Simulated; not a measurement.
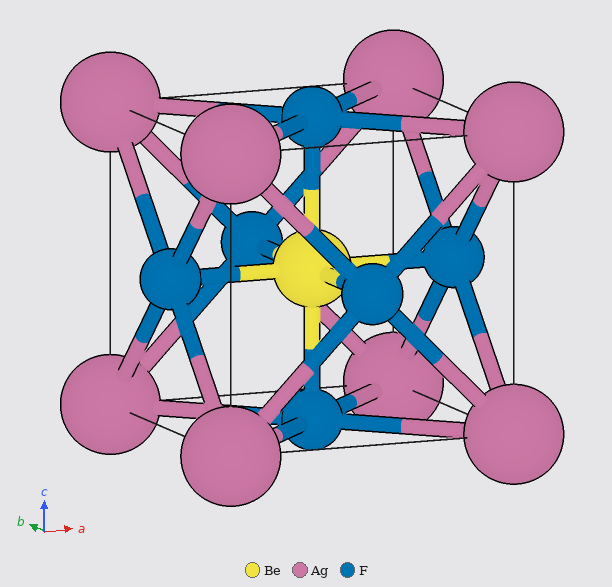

The figure gives a ball-and-stick picture of the atoms, viewed from a general direction. One conventional unit cell is outlined, and atoms on its boundary appear in each equivalent place.

BeAgF$_{3}$, space group Pm-3m (No. 221), a = 3.63 Å, b = 3.63 Å, c = 3.63 Å, α = 90.00°, β = 90.00°, γ = 90.00°.

Level of theory and settings: DFT PBEsol, scalar-relativistic, plane waves, PAW, wavefunction cutoff 420 eV, an 8×8×8 mesh of k-points, no spin polarisation.

Question: Is it conducting or gapped at this level?

Answer: A semiconductor at this level, with a gap of 1.98 eV on the k-mesh (the true edges may lie between mesh points, so the gap can be somewhat smaller).

Question: What is the pressure at this volume?

Answer: The computed pressure is 0.0 GPa, close to zero.

The cell started as a structure type filled with these elements by a generator (whether the compound takes this form wasn't checked). Earlier steps of the study may have refined or changed the cell and positions. The program was used for an electronic-structure calculation on it.

Run time: the PBEsol elastic-constant run behind this (5 atoms in its input) needed 47 s of wall time on one thread (processor not recorded). The program was a development build.
